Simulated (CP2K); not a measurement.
# Core excitations of thiophenol at the C K edge

Thiophenol (C₆H₆S) as a free molecule: its C 1s excitations, computed by linear-response time-dependent DFT in CP2K (PBE with 45 % exact exchange, aug-cc-pVDZ basis) at a relaxed geometry; the core level is corrected by the GW2X method. Each line is drawn as a Gaussian of 0.4 eV full width. Dashed lines mark the ionisation thresholds.

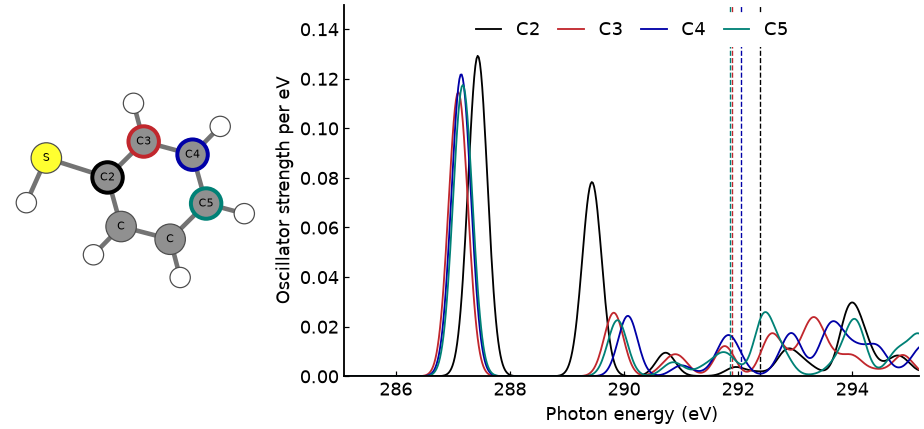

The first maxima lie at 287.1 eV for C3 (bonded to two C and H), 287.1 eV for C4 (bonded to two C and H), 287.2 eV for C5 (bonded to two C and H) and 287.4 eV for C2 (bonded to two C and S). The level of C2 is the deepest: its ionisation energy, 292.4 eV, exceeds that of C5 by 0.5 eV. C3 and C4 stand for several atoms each with the same bonds; the curves are for one atom. Against measured spectra such C 1s lines come out up to 2.5 eV too high, by how much varies from molecule to molecule. Vibrations aren't included. Above the threshold the continuum is cut into single lines by the finite basis, so their positions mean little.

Run time: 56 s on 2 threads of Arm Neoverse V1, shared host (CP2K, core-level spectrum, PBEh(45%), all-electron, C6H6S, 13 atoms, basis aug-cc-pVDZ).
